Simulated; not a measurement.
**Run report: SiH₅ (charge +1), geometry relaxation**

System: SiH₅, charge +1.
Method: RHF-CCSD(T), frozen core/cc-pV(T+d)Z.

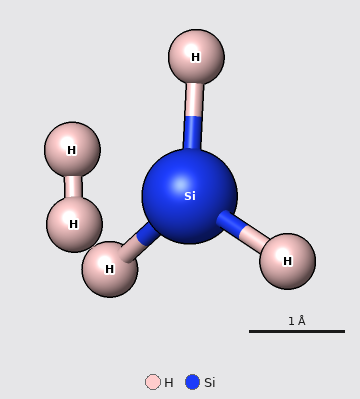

*The starting structure (ball-and-stick view, seen at a tilt).*

### Summary

- outcome: converged
- total energy: −7937.3040 eV
- mean-field energy: −7932.4995 eV
- CCSD correlation: −4.7169 eV
- (T) correction: −0.0877 eV
- T1 diagnostic: 0.009
- SCF solution under orbital rotations: stable
- largest force (length of the vector) at the end: 0.001 eV/Å
- hardware: 2 threads of Arm Neoverse V1, 24 GiB of memory available, shared host
- wall time: 34 s (CPU time 66 s)
- peak memory: 0.64 GiB

### Input file
```yaml
crystal:
  periodic: [false, false, false]
  atoms:
    - { symbol: H, position_ang: [1.94234405, 0.53589499, -0.56605934] }
    - { symbol: H, position_ang: [1.91313335, -0.23399714, -0.40264921] }
    - { symbol: Si, position_ang: [0.15498938, 0.28030173, -0.11445658] }
    - { symbol: H, position_ang: [0.29489738, 1.30940013, 0.92553604] }
    - { symbol: H, position_ang: [-0.2625888, 0.66285916, -1.47038817] }
    - { symbol: H, position_ang: [0.05648465, -1.13152888, 0.29072727] }
total_charge: 1
basis:
  gaussian: { orbitals: "cc-pV(T+d)Z.json" }
correlation:
  method: ccsd_t
relax:
  f_tol: 0.002
  max_steps: 40
```

Launch command:
```bash
dft run input.yaml --threads 2 --pin off --max-ram 5120MiB --backend cpu --events-out ev --progress --plain --runs-dir out
```

### Log
```
The last accepted step is kept in [file] (removed where the run ends without a failure and the disk answers)
Engine: dft, aarch64-unknown-linux-gnu
Functional definition: HF
  exchange = exact_x
  correlation = 0
706 factors; integrals over basis functions are off by at most 3.4e-4 eV
mean field evaluation 1: about -7931.6745 eV, gradient 1.2e1 eV
mean field evaluation 2: about -7931.6745 eV, gradient 1.2e1 eV
mean field evaluation 4: about -7932.4774 eV, gradient 5.1e-1 eV
mean field evaluation 8: about -7932.4787 eV, gradient 1.4e-6 eV
mean field -7932.47870768 eV, -291.5132156799 hartree, gradient 1.6e-6 eV, S^2 0.000000; 0 other end points of the search recorded, 0 dependent functions left out
5 core orbitals not correlated: weight in the atoms' cores, before any rotation towards them, 1.000 or more for the frozen orbitals, at most 0.000 for the correlated occupied ones
reference -7932.47870768 eV, -291.5132156799 hartree; 4, 4 occupied and 100, 100 virtual orbitals, 706 factors
second order -3.88864787 eV of doubles, -0.00000000 eV of singles
cycle   1  -4.49356318 eV  change   -6.0e-1 eV  update   5.5e-2
cycle   2  -4.72852898 eV  change   -2.3e-1 eV  update   1.9e-2
cycle   3  -4.73261248 eV  change   -4.1e-3 eV  update   3.6e-3
cycle   4  -4.73158462 eV  change    1.0e-3 eV  update   1.1e-3
cycle   5  -4.73138136 eV  change    2.0e-4 eV  update   3.5e-4
cycle   6  -4.73135151 eV  change    3.0e-5 eV  update   8.0e-5
cycle   7  -4.73136461 eV  change   -1.3e-5 eV  update   2.2e-5
cycle   8  -4.73136829 eV  change   -3.7e-6 eV  update   6.3e-6
perturbative correction -0.08955980 eV, -0.0032912621 hartree
the calculation of the forces begins
mean field evaluation 16: about -7932.4787 eV, gradient 1.6e-6 eV
relax step   1: F+E_penalty+E_count = -7937.29963577 eV  Δ(F+E_penalty+E_count) = +0.000e0 eV  max|allowed force component| = 2.521e-1 eV/Å  Δτ_max = 0.0000 Å  (40 SCF iters, accepted)
these checks for a lower state are left out or cut short: starts, cluster_reference, orbital_swaps, neighbouring_geometries, increment
706 factors; integrals over basis functions are off by at most 3.4e-4 eV
mean field -7932.49503232 eV, -291.5138155995 hartree, gradient 1.8e-6 eV, S^2 0.000000; 0 other end points of the search recorded, 0 dependent functions left out
5 core orbitals not correlated: weight in the atoms' cores, before any rotation towards them, 1.000 or more for the frozen orbitals, at most 0.000 for the correlated occupied ones
reference -7932.49503232 eV, -291.5138155995 hartree; 4, 4 occupied and 100, 100 virtual orbitals, 706 factors
second order -3.87923142 eV of doubles, -0.00000000 eV of singles
cycle   1  -4.48355542 eV  change   -6.0e-1 eV  update   5.4e-2
cycle   2  -4.71755023 eV  change   -2.3e-1 eV  update   1.9e-2
cycle   3  -4.72148126 eV  change   -3.9e-3 eV  update   3.5e-3
cycle   4  -4.72047113 eV  change    1.0e-3 eV  update   1.1e-3
cycle   5  -4.72026853 eV  change    2.0e-4 eV  update   3.4e-4
cycle   6  -4.72024089 eV  change    2.8e-5 eV  update   7.8e-5
cycle   7  -4.72025459 eV  change   -1.4e-5 eV  update   2.1e-5
cycle   8  -4.72025835 eV  change   -3.8e-6 eV  update   6.0e-6
perturbative correction -0.08814774 eV, -0.0032393695 hartree
the calculation of the forces begins
relax step   2: F+E_penalty+E_count = -7937.30343841 eV  Δ(F+E_penalty+E_count) = -3.803e-3 eV  max|allowed force component| = 1.012e-1 eV/Å  Δτ_max = 0.0168 Å  (25 SCF iters, accepted)
these checks for a lower state are left out or cut short: starts, cluster_reference, orbital_swaps, neighbouring_geometries, increment
706 factors; integrals over basis functions are off by at most 3.5e-4 eV
mean field -7932.49888002 eV, -291.5139569997 hartree, gradient 1.5e-6 eV, S^2 0.000000; 0 other end points of the search recorded, 0 dependent functions left out
5 core orbitals not correlated: weight in the atoms' cores, before any rotation towards them, 1.000 or more for the frozen orbitals, at most 0.000 for the correlated occupied ones
reference -7932.49888002 eV, -291.5139569997 hartree; 4, 4 occupied and 100, 100 virtual orbitals, 706 factors
second order -3.87684611 eV of doubles, -0.00000000 eV of singles
cycle   1  -4.48101926 eV  change   -6.0e-1 eV  update   5.4e-2
cycle   2  -4.71472009 eV  change   -2.3e-1 eV  update   1.9e-2
cycle   3  -4.71862229 eV  change   -3.9e-3 eV  update   3.5e-3
cycle   4  -4.71761824 eV  change    1.0e-3 eV  update   1.1e-3
cycle   5  -4.71741620 eV  change    2.0e-4 eV  update   3.4e-4
cycle   6  -4.71738912 eV  change    2.7e-5 eV  update   7.7e-5
cycle   7  -4.71740311 eV  change   -1.4e-5 eV  update   2.1e-5
cycle   8  -4.71740683 eV  change   -3.7e-6 eV  update   5.9e-6
perturbative correction -0.08772000 eV, -0.0032236506 hartree
the calculation of the forces begins
relax step   3: F+E_penalty+E_count = -7937.30400685 eV  Δ(F+E_penalty+E_count) = -5.684e-4 eV  max|allowed force component| = 1.279e-2 eV/Å  Δτ_max = 0.0069 Å  (26 SCF iters, accepted)
these checks for a lower state are left out or cut short: starts, cluster_reference, orbital_swaps, neighbouring_geometries, increment
706 factors; integrals over basis functions are off by at most 3.5e-4 eV
mean field evaluation 32: about -7932.4994 eV, gradient 6.5e-2 eV
mean field -7932.49946011 eV, -291.5139783176 hartree, gradient 1.1e-6 eV, S^2 0.000000; 0 other end points of the search recorded, 0 dependent functions left out
5 core orbitals not correlated: weight in the atoms' cores, before any rotation towards them, 1.000 or more for the frozen orbitals, at most 0.000 for the correlated occupied ones
reference -7932.49946011 eV, -291.5139783176 hartree; 4, 4 occupied and 100, 100 virtual orbitals, 706 factors
second order -3.87614657 eV of doubles, -0.00000000 eV of singles
cycle   1  -4.48039816 eV  change   -6.0e-1 eV  update   5.4e-2
cycle   2  -4.71422108 eV  change   -2.3e-1 eV  update   1.9e-2
cycle   3  -4.71812278 eV  change   -3.9e-3 eV  update   3.5e-3
cycle   4  -4.71712221 eV  change    1.0e-3 eV  update   1.1e-3
cycle   5  -4.71692068 eV  change    2.0e-4 eV  update   3.4e-4
cycle   6  -4.71689323 eV  change    2.7e-5 eV  update   7.7e-5
cycle   7  -4.71690711 eV  change   -1.4e-5 eV  update   2.1e-5
cycle   8  -4.71691093 eV  change   -3.8e-6 eV  update   5.9e-6
perturbative correction -0.08765854 eV, -0.0032213918 hartree
the calculation of the forces begins
relax step   4: F+E_penalty+E_count = -7937.30402957 eV  Δ(F+E_penalty+E_count) = -2.272e-5 eV  max|allowed force component| = 8.734e-4 eV/Å  Δτ_max = 0.0020 Å  (24 SCF iters, accepted)
706 factors; integrals over basis functions are off by at most 3.5e-4 eV
mean field -7932.49946011 eV, -291.5139783176 hartree, gradient 1.1e-6 eV, S^2 0.000000; 1 other end points of the search recorded, 0 dependent functions left out
5 core orbitals not correlated: weight in the atoms' cores, before any rotation towards them, 1.000 or more for the frozen orbitals, at most 0.000 for the correlated occupied ones
reference -7932.49946011 eV, -291.5139783176 hartree; 4, 4 occupied and 100, 100 virtual orbitals, 706 factors
second order -3.87614657 eV of doubles, -0.00000000 eV of singles
cycle   1  -4.48039816 eV  change   -6.0e-1 eV  update   5.4e-2
cycle   2  -4.71422108 eV  change   -2.3e-1 eV  update   1.9e-2
cycle   3  -4.71812278 eV  change   -3.9e-3 eV  update   3.5e-3
cycle   4  -4.71712221 eV  change    1.0e-3 eV  update   1.1e-3
cycle   5  -4.71692068 eV  change    2.0e-4 eV  update   3.4e-4
cycle   6  -4.71689323 eV  change    2.7e-5 eV  update   7.7e-5
cycle   7  -4.71690713 eV  change   -1.4e-5 eV  update   2.1e-5
cycle   8  -4.71691094 eV  change   -3.8e-6 eV  update   5.9e-6
```

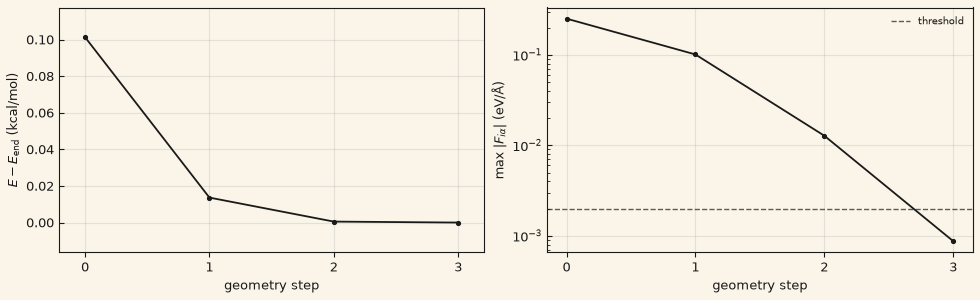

*Progress of the relaxation, step by step (the first geometry is step 0 here and step 1 in the log).*

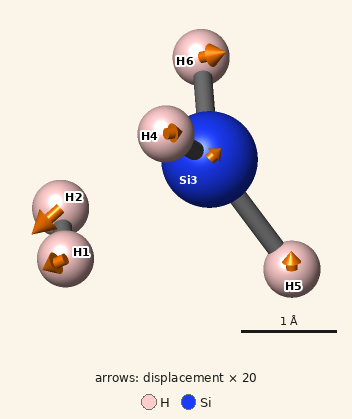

*The starting structure with the displacements as orange arrows, magnified 20 times (ball-and-stick view, seen at a tilt). The two geometries are laid on each other by the best rigid fit.*

The largest move after the best rigid fit is that of H2, 0.021 Å. Largest moves by element: H 0.021 Å, Si 0.009 Å. Among the contacts that change: H1–H2 0.788 → 0.777 Å, Si3–H4 1.470 → 1.462 Å. The energy falls by 0.10 kcal/mol in 3 geometry steps. Largest force component: 0.25 eV/Å at the start, 0.00087 eV/Å at the end. (Atoms are counted from 1 in the order of the input.)

```
perturbative correction -0.08765854 eV, -0.0032213918 hartree
the calculation of the forces begins
Total energy: -7937.30402958 eV, -291.6905429892 hartree
Atom 0 at     1.956733     0.532773    -0.569726 Å, force    -0.000585     0.000521    -0.000271 eV/Å
Atom 1 at     1.931809    -0.227332    -0.408441 Å, force     0.000291    -0.000289     0.000223 eV/Å
Atom 2 at     0.147316     0.277757    -0.111598 Å, force    -0.000395    -0.000696     0.000389 eV/Å
Atom 3 at     0.287143     1.304040     0.920734 Å, force     0.000496     0.000707     0.000392 eV/Å
Atom 4 at    -0.265714     0.661342    -1.460708 Å, force     0.000264     0.000452    -0.000873 eV/Å
Atom 5 at     0.041973    -1.125650     0.292450 Å, force    -0.000070    -0.000695     0.000141 eV/Å
Dipole moment:     0.271713    -0.019980    -0.056597 e Å
```

### Trajectory as extended XYZ (Å, eV, eV/Å), 4 frames, from step=1 to step=4
```
6
Properties=species:S:1:pos:R:3:forces:R:3 step=1 energy=-7937.29964
H     1.9423    0.5359   -0.5661    0.0420  -0.2515   0.0405
H     1.9131   -0.2340   -0.4026    0.0646   0.2521  -0.0664
Si    0.1550    0.2803   -0.1145   -0.1002  -0.0142   0.0300
H     0.2949    1.3094    0.9255   -0.0258  -0.0961  -0.1029
H    -0.2626    0.6629   -1.4704    0.0312  -0.0319   0.1351
H     0.0565   -1.1315    0.2907   -0.0118   0.1416  -0.0363
6
Properties=species:S:1:pos:R:3:forces:R:3 step=2 energy=-7937.30344
H     1.9551    0.5334   -0.5692    0.0142  -0.0196   0.0006
H     1.9280   -0.2278   -0.4077    0.0237   0.0154  -0.0080
Si    0.1552    0.2780   -0.1135   -0.1012  -0.0032   0.0252
H     0.2863    1.3047    0.9223    0.0143  -0.0244  -0.0314
H    -0.2671    0.6612   -1.4620    0.0281  -0.0077   0.0296
H     0.0417   -1.1266    0.2929    0.0209   0.0395  -0.0159
6
Properties=species:S:1:pos:R:3:forces:R:3 step=3 energy=-7937.30401
H     1.9554    0.5328   -0.5693    0.0049   0.0076  -0.0029
H     1.9299   -0.2272   -0.4082    0.0074  -0.0087   0.0004
Si    0.1485    0.2778   -0.1119   -0.0128  -0.0009   0.0033
H     0.2877    1.3038    0.9205    0.0013   0.0047   0.0037
H    -0.2650    0.6611   -1.4606   -0.0010   0.0022  -0.0058
H     0.0428   -1.1254    0.2922    0.0001  -0.0048   0.0012
6
Properties=species:S:1:pos:R:3:forces:R:3 step=4 energy=-7937.30403
H     1.9567    0.5328   -0.5697   -0.0006   0.0005  -0.0003
H     1.9318   -0.2273   -0.4084    0.0003  -0.0003   0.0002
Si    0.1473    0.2778   -0.1116   -0.0004  -0.0007   0.0004
H     0.2871    1.3040    0.9207    0.0005   0.0007   0.0004
H    -0.2657    0.6613   -1.4607    0.0003   0.0005  -0.0009
H     0.0420   -1.1257    0.2924   -0.0001  -0.0007   0.0001
```
